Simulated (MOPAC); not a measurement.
# Run report: GeH3, geometry relaxation

System: GeH3, multiplicity 2, SMILES [GeH3].
Method: MNDO, unrestricted (MOPAC 23.2.5).

The atoms were displaced at random from an optimised geometry.

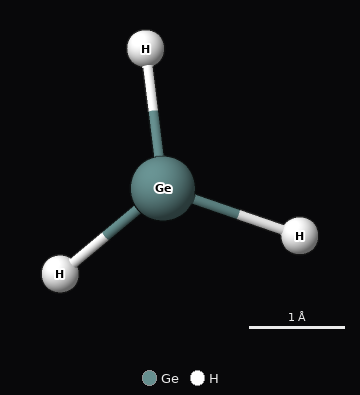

Figure 1. The input geometry (ball-and-stick view, seen on its broad side). Sticks mark near contacts. Bond lengths as drawn: Ge–H 1.54 to 1.55 Å.

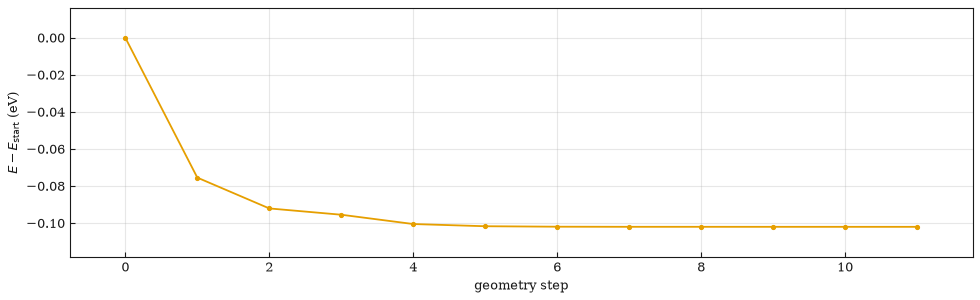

Figure 2. Progress of the relaxation, step by step (steps are counted from 0).

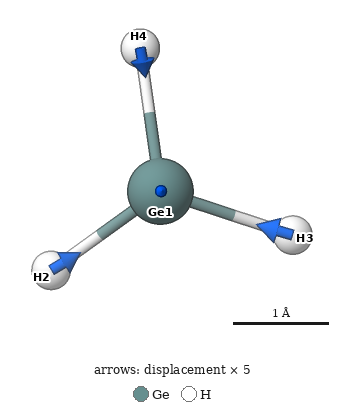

Figure 3. The starting structure with the displacements as blue arrows, magnified 5 times (ball-and-stick view, seen at a tilt). The two geometries are laid on each other by the best rigid fit. Over 11 geometry steps the energy falls by 0.102 eV. The largest force component goes from 0.78 to 0.00023 eV/Å. The largest move after the best rigid fit is that of H3, 0.082 Å. Largest moves by element: H 0.082 Å, Ge 0.018 Å. Distances before and after: Ge1–H3 1.555 → 1.482 Å, Ge1–H2 1.539 → 1.482 Å. Among the angles that change: H2–Ge1–H3 112.6° → 110.2°. (Atoms are counted from 1 in the order of the input.)

The input and output of the run follow.

Input file (input.mop):
```
DISP GRADIENTS BONDS CYCLES=300 GNORM=0.01 EF MNDO AUX(PRECISION=6) T=10M THREADS=1
optimise of GeH3

Ge     0.200391    -0.117893    -0.245044
H      1.067171     0.107251     1.007101
H     -0.909885    -1.182104    -0.018599
H     -0.394921     1.206775    -0.761879
```

Command:
```bash
mopac input.mop
```

What the program printed:
```
MOPAC v23.2.5
MNDO CALCULATION RESULTS

 *  MNDO       - The MNDO Hamiltonian to be used
 *  EF         - USE EF ROUTINE FOR MINIMUM SEARCH
 *  THREADS=1  - MULTI-THREADING NOT USED
 *  CYCLES=    - DO A MAXIMUM OF 300 STEPS
 *  GNORM      - EXIT WHEN GRADIENT NORM DROPS BELOW 0.010
 *  AUX        - OUTPUT AUXILIARY INFORMATION
 *  GRADIENTS  - ALL GRADIENTS TO BE PRINTED
 *  DISP       - PRINT DISPERSION AND HYDROGEN BOND ENERGIES
 *  BONDS      - FINAL BOND-ORDER MATRIX TO BE PRINTED
DISP GRADIENTS BONDS CYCLES=300 GNORM=0.01 EF MNDO AUX(PRECISION=6) T=10M THREADS=1
 optimise of GeH3

   ATOM   CHEMICAL          X               Y               Z
  NUMBER   SYMBOL      (ANGSTROMS)     (ANGSTROMS)     (ANGSTROMS)

     1      Ge          0.20039100  *  -0.11789300  *  -0.24504400  *
     2       H          1.06717100  *   0.10725100  *   1.00710100  *
     3       H         -0.90988500  *  -1.18210400  *  -0.01859900  *
     4       H         -0.39492100  *   1.20677500  *  -0.76187900  *

          CARTESIAN COORDINATES

    NO.       ATOM           X           Y           Z

     1        Ge          0.2004     -0.1179     -0.2450
     2         H          1.0672      0.1073      1.0071
     3         H         -0.9099     -1.1821     -0.0186
     4         H         -0.3949      1.2068     -0.7619

           Empirical Formula: H3 Ge  =     4 atoms

      MOLECULAR POINT GROUP   :   C1

          UHF CALCULATION, NO. OF ALPHA ELECTRONS =    4
                           NO. OF BETA  ELECTRONS =    3

          Geometry optimization using EF

          DIAGONAL MATRIX USED AS START HESSIAN

 CYCLE:     1 TIME:   0.000 TIME LEFT: 10.00M  GRAD.:    41.478 HEAT:  36.55137
 CYCLE:     2 TIME:   0.000 TIME LEFT: 10.00M  GRAD.:    21.492 HEAT:  34.81168
 CYCLE:     3 TIME:   0.008 TIME LEFT: 10.00M  GRAD.:    10.486 HEAT:  34.42833
 CYCLE:     4 TIME:   0.000 TIME LEFT: 10.00M  GRAD.:     6.998 HEAT:  34.34997
 CYCLE:     5 TIME:   0.000 TIME LEFT: 10.00M  GRAD.:     4.960 HEAT:  34.23424
 CYCLE:     6 TIME:   0.000 TIME LEFT: 10.00M  GRAD.:     3.063 HEAT:  34.20681
 CYCLE:     7 TIME:   0.000 TIME LEFT: 10.00M  GRAD.:     0.935 HEAT:  34.20100
 CYCLE:     8 TIME:   0.000 TIME LEFT: 10.00M  GRAD.:     0.244 HEAT:  34.19967
 CYCLE:     9 TIME:   0.000 TIME LEFT: 10.00M  GRAD.:     0.185 HEAT:  34.19959
 CYCLE:    10 TIME:   0.000 TIME LEFT: 10.00M  GRAD.:     0.110 HEAT:  34.19946
 CYCLE:    11 TIME:   0.000 TIME LEFT: 10.00M  GRAD.:     0.017 HEAT:  34.19943
 CYCLE:    12 TIME:   0.000 TIME LEFT: 10.00M  GRAD.:     0.008 HEAT:  34.19943

     GRADIENT =  0.00797 IS LESS THAN CUTOFF =  0.01000

 -------------------------------------------------------------------------------
 DISP GRADIENTS BONDS CYCLES=300 GNORM=0.01 EF MNDO AUX(PRECISION=6) T=10M THREADS=1
 optimise of GeH3

     GEOMETRY OPTIMISED USING EIGENVECTOR FOLLOWING (EF).
     SCF FIELD WAS ACHIEVED

                              MNDO CALCULATION

          FINAL HEAT OF FORMATION =         34.19943 KCAL/MOL =     143.09041 KJ/MOL

          TOTAL ENERGY            =      -2793.64473 KCAL/MOL = ELECTRONIC ENERGY + CORE-CORE REPULSION
          ENERGY OF ATOMS         =       2827.84416 KCAL/MOL
                              SUM =         34.19943 KCAL/MOL
          DISPERSION ENERGY       =          0.00000 KCAL/MOL
                              SUM =         34.19943 KCAL/MOL = FINAL HEAT OF FORMATION

          TOTAL ENERGY            =       -121.14390 EV
          ELECTRONIC ENERGY       =       -231.87504 EV
          CORE-CORE REPULSION     =        110.73114 EV
          COSMO AREA              =         79.32 SQUARE ANGSTROMS
          COSMO VOLUME            =         65.03 CUBIC ANGSTROMS

          GRADIENT NORM           =          0.00797          =       0.00398 PER ATOM
          IONIZATION POTENTIAL    =          7.984844 EV
          ALPHA SOMO LUMO (EV)    =         -7.985  2.358
          BETA  SOMO LUMO (EV)    =        -11.687  0.503
          NO. OF ALPHA ELECTRONS  =          4
          NO. OF BETA  ELECTRONS  =          3
          MOLECULAR WEIGHT        =         75.6137         POINT GROUP:  C3v

          MOLECULAR DIMENSIONS (Angstroms)

            Atom       Atom       Distance
            H     3    H     2     2.42959
            H     4    H     2     2.10389
            H     4   Ge     1     0.47718

          SCF CALCULATIONS        =         13

          WALL-CLOCK TIME         =      0.023 SECONDS
          COMPUTATION TIME        =      0.020 SECONDS

       FINAL  POINT  AND  DERIVATIVES

   PARAMETER     ATOM    TYPE            VALUE        GRADIENT
      1          1 Ge    CARTESIAN X     0.202569      0.000827  KCAL/ANGSTROM
      2          1 Ge    CARTESIAN Y    -0.119692     -0.000277  KCAL/ANGSTROM
      3          1 Ge    CARTESIAN Z    -0.250389     -0.002072  KCAL/ANGSTROM
      4          2  H    CARTESIAN X     0.998595      0.001248  KCAL/ANGSTROM
      5          2  H    CARTESIAN Y     0.102014     -0.001422  KCAL/ANGSTROM
      6          2  H    CARTESIAN Z     0.979429      0.000068  KCAL/ANGSTROM
      7          3  H    CARTESIAN X    -0.866752     -0.003336  KCAL/ANGSTROM
      8          3  H    CARTESIAN Y    -1.112676      0.001988  KCAL/ANGSTROM
      9          3  H    CARTESIAN Z     0.005822     -0.003247  KCAL/ANGSTROM
     10          4  H    CARTESIAN X    -0.387958      0.001261  KCAL/ANGSTROM
     11          4  H    CARTESIAN Y     1.157850     -0.000289  KCAL/ANGSTROM
     12          4  H    CARTESIAN Z    -0.713265      0.005251  KCAL/ANGSTROM

   ATOM   CHEMICAL          X               Y               Z
  NUMBER   SYMBOL      (ANGSTROMS)     (ANGSTROMS)     (ANGSTROMS)

     1      Ge          0.20256862  *  -0.11969193  *  -0.25038925  *
     2       H          0.99859494  *   0.10201389  *   0.97942921  *
     3       H         -0.86675205  *  -1.11267560  *   0.00582157  *
     4       H         -0.38795830  *   1.15785038  *  -0.71326524  *

                             CARTESIAN COORDINATES

   1   Ge        0.202568618    -0.119691931    -0.250389246
   2    H        0.998594942     0.102013888     0.979429206
   3    H       -0.866752051    -1.112675605     0.005821574
   4    H       -0.387958295     1.157850378    -0.713265237

           Empirical Formula: H3 Ge  =     4 atoms

      MOLECULAR POINT GROUP   :   C3v

          ALPHA EIGENVALUES
 -16.18634 -11.80834 -11.80805  -7.98484   2.35776   2.35799   2.68978

           BETA EIGENVALUES
 -15.49527 -11.68688 -11.68665   0.50293   2.74589   2.97185   2.97214

              NET ATOMIC CHARGES AND DIPOLE CONTRIBUTIONS

  ATOM NO.   TYPE          CHARGE      No. of ELECS.   s-Pop       p-Pop
    1         Ge           1.201926        2.7981     1.07021     1.72787
    2          H          -0.400630        1.4006     1.40063
    3          H          -0.400643        1.4006     1.40064
    4          H          -0.400654        1.4007     1.40065
 DIPOLE           X         Y         Z       TOTAL
 POINT-CHG.     1.662    -0.974    -1.969     2.755
 HYBRID        -0.914     0.536     1.083     1.515
 SUM            0.748    -0.438    -0.886     1.240

          ATOMIC ORBITAL ELECTRON POPULATIONS

     Atom    s        px        py        pz
    1 Ge   1.07021   0.58117   0.54065   0.60604
    2  H   1.40063
    3  H   1.40064
    4  H   1.40065

                    (SZ)    =    0.500000
                    (S**2)  =    0.751454

          ATOMIC ORBITAL SPIN POPULATIONS

    Atom   Total    s     px     py     pz
         Atomic
    1 Ge  0.9786  0.287  0.250  0.100  0.342
    2  H  0.0071  0.007
    3  H  0.0071  0.007
    4  H  0.0071  0.007

          BONDING CONTRIBUTION OF EACH ALPHA M.O.

  0.6575  0.8267  0.8267  0.1824 -0.7756 -0.7756 -0.9421

          BONDING CONTRIBUTION OF EACH BETA  M.O.

  0.8411  0.8294  0.8294 -0.1007 -0.9579 -0.7206 -0.7207

            (VALENCIES)   BOND ORDERS

     1 Ge     (3.324)     2  H 0.800     3  H 0.800     4  H 0.800

     2  H     (0.839)     1 Ge 0.800

     3  H     (0.839)     1 Ge 0.800

     4  H     (0.839)     1 Ge 0.800

 *                    *
 * JOB ENDED NORMALLY *
 *                    *

 TOTAL JOB TIME:             0.02 SECONDS

 == MOPAC DONE ==
```

Trajectory as extended XYZ (Å, eV, eV/Å), 12 frames, from step=0 to step=11:
```
4
Properties=species:S:1:pos:R:3:forces:R:3 step=0 energy=1.58502
Ge    0.2004   -0.1179   -0.2450   -0.4990   0.1212   0.3814
H     1.0672    0.1073    1.0071   -0.5751  -0.1235  -0.6717
H    -0.9099   -1.1821   -0.0186    0.7551   0.7801  -0.0797
H    -0.3949    1.2068   -0.7619    0.3189  -0.7778   0.3700
4
Properties=species:S:1:pos:R:3:forces:R:3 step=1 energy=1.50958
Ge    0.1993   -0.1173   -0.2352   -0.4104  -0.1000  -0.5197
H     1.0483    0.1088    0.9458   -0.0411   0.0055   0.2174
H    -0.8910   -1.1487   -0.0492    0.3456   0.3512   0.0989
H    -0.3854    1.1665   -0.7532    0.1059  -0.2567   0.2034
4
Properties=species:S:1:pos:R:3:forces:R:3 step=2 energy=1.49295
Ge    0.1975   -0.1180   -0.2419    0.2445  -0.1908  -0.0241
H     1.0420    0.1139    0.9672   -0.1913  -0.0509  -0.0741
H    -0.8760   -1.1228   -0.0382    0.0411   0.0422   0.1135
H    -0.3795    1.1417   -0.7296   -0.0943   0.1995  -0.0152
4
Properties=species:S:1:pos:R:3:forces:R:3 step=3 energy=1.48956
Ge    0.1984   -0.1190   -0.2426    0.1822  -0.0576  -0.0799
H     1.0358    0.1133    0.9677   -0.1557  -0.0447  -0.0465
H    -0.8740   -1.1208   -0.0330    0.0167   0.0206   0.1054
H    -0.3823    1.1490   -0.7287   -0.0431   0.0817   0.0210
4
Properties=species:S:1:pos:R:3:forces:R:3 step=4 energy=1.48454
Ge    0.2010   -0.1208   -0.2469    0.0552   0.1324  -0.0902
H     1.0136    0.1096    0.9737   -0.0576  -0.0271  -0.0090
H    -0.8687   -1.1141   -0.0115   -0.0275  -0.0280   0.0558
H    -0.3876    1.1608   -0.7198    0.0300  -0.0773   0.0433
4
Properties=species:S:1:pos:R:3:forces:R:3 step=5 energy=1.48335
Ge    0.2022   -0.1207   -0.2493    0.0058   0.0956  -0.0433
H     1.0028    0.1065    0.9773   -0.0158  -0.0146  -0.0003
H    -0.8675   -1.1124    0.0000   -0.0153  -0.0179   0.0212
H    -0.3884    1.1613   -0.7143    0.0253  -0.0631   0.0225
4
Properties=species:S:1:pos:R:3:forces:R:3 step=6 energy=1.48310
Ge    0.2030   -0.1199   -0.2512   -0.0157  -0.0158   0.0184
H     0.9953    0.1030    0.9801    0.0136  -0.0018   0.0045
H    -0.8673   -1.1120    0.0085    0.0089   0.0041  -0.0093
H    -0.3877    1.1577   -0.7101   -0.0068   0.0136  -0.0136
4
Properties=species:S:1:pos:R:3:forces:R:3 step=7 energy=1.48304
Ge    0.2027   -0.1200   -0.2505   -0.0047   0.0048   0.0025
H     0.9983    0.1038    0.9792    0.0012  -0.0047   0.0012
H    -0.8675   -1.1124    0.0055    0.0041   0.0009   0.0005
H    -0.3877    1.1582   -0.7119   -0.0006  -0.0011  -0.0041
4
Properties=species:S:1:pos:R:3:forces:R:3 step=8 energy=1.48304
Ge    0.2026   -0.1199   -0.2504   -0.0028   0.0041   0.0011
H     0.9985    0.1035    0.9791    0.0003  -0.0040   0.0009
H    -0.8674   -1.1125    0.0054    0.0031   0.0006   0.0011
H    -0.3877    1.1581   -0.7122   -0.0006  -0.0006  -0.0031
4
Properties=species:S:1:pos:R:3:forces:R:3 step=9 energy=1.48303
Ge    0.2025   -0.1196   -0.2503    0.0028  -0.0024  -0.0006
H     0.9989    0.1018    0.9794   -0.0018   0.0009  -0.0010
H    -0.8667   -1.1128    0.0056   -0.0006   0.0002   0.0009
H    -0.3880    1.1577   -0.7136   -0.0004   0.0013   0.0007
4
Properties=species:S:1:pos:R:3:forces:R:3 step=10 energy=1.48303
Ge    0.2026   -0.1197   -0.2504    0.0002   0.0000   0.0001
H     0.9986    0.1021    0.9794   -0.0002  -0.0001   0.0000
H    -0.8668   -1.1127    0.0058    0.0001  -0.0001   0.0003
H    -0.3879    1.1578   -0.7132   -0.0002   0.0003  -0.0004
4
Properties=species:S:1:pos:R:3:forces:R:3 step=11 energy=1.48303
Ge    0.2026   -0.1197   -0.2504    0.0000   0.0000   0.0001
H     0.9986    0.1020    0.9794   -0.0001   0.0001   0.0000
H    -0.8668   -1.1127    0.0058    0.0001  -0.0001   0.0001
H    -0.3880    1.1579   -0.7133   -0.0001   0.0000  -0.0002
```

Summary:

| quantity | value |
| --- | --- |
| outcome | converged |
| total energy | −4.451956 hartree |
| dispersion energy | 0.000000 hartree |
| heat of formation | 34.20 kcal/mol |
| basis functions | 7 |
| largest force | 0.000 eV/Å |
| ⟨S²⟩ | 0.751 |
| dipole moment | 1.24 D |
| hardware | 1 thread of Arm Neoverse N1, 98 GiB of memory available, shared host |
| peak memory | 0.072 GiB |

MOPAC's energies along a path are heats of formation.
